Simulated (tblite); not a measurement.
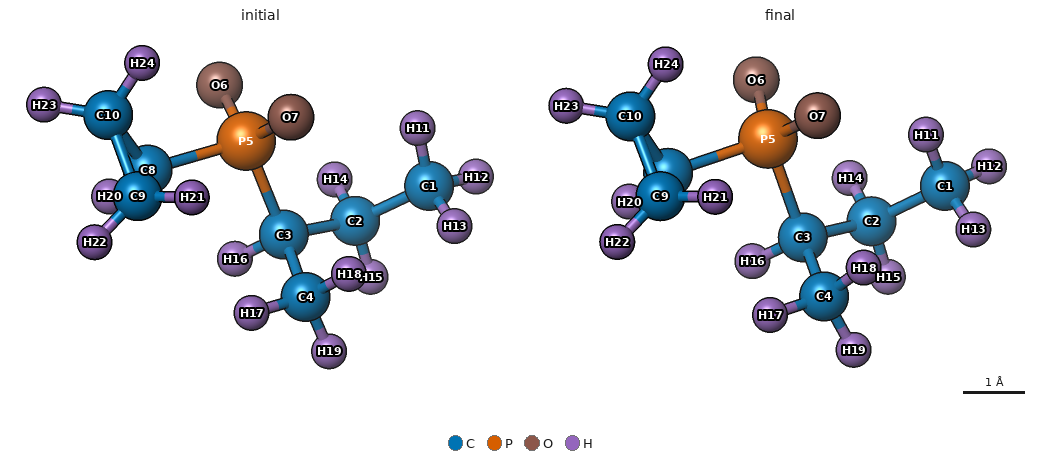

The structure of C7H14O2P (charge −1) before (left) and after (right) a relaxation, at one scale.

The picture is a ball-and-stick view, seen at a tilt.

Theory: tblite 0.8.0, GFN2-xTB geometry optimisation, gas phase. 

### Summarise the run.

After 61 geometry steps the energy has fallen by 9.31 kcal/mol. The atom that moves furthest after the best rigid fit is O6 (0.29 Å). By element the largest moves are O 0.29 Å, H 0.27 Å, C 0.08 Å, P 0.05 Å. Near-neighbour distances that change, for instance: C3–P5 1.819 → 1.887 Å, C2–C3 1.549 → 1.523 Å, P5–O7 1.516 → 1.491 Å, P5–C8 1.838 → 1.859 Å. Among the angles between lasting bonds that change: O6–P5–C8 99.4° → 108.9°, O7–P5–C8 101.7° → 108.6°, O6–P5–O7 125.7° → 119.0°. The run took 0.45 s on 1 thread of Intel(R) Xeon(R) 6975P-C, with other jobs on the host.
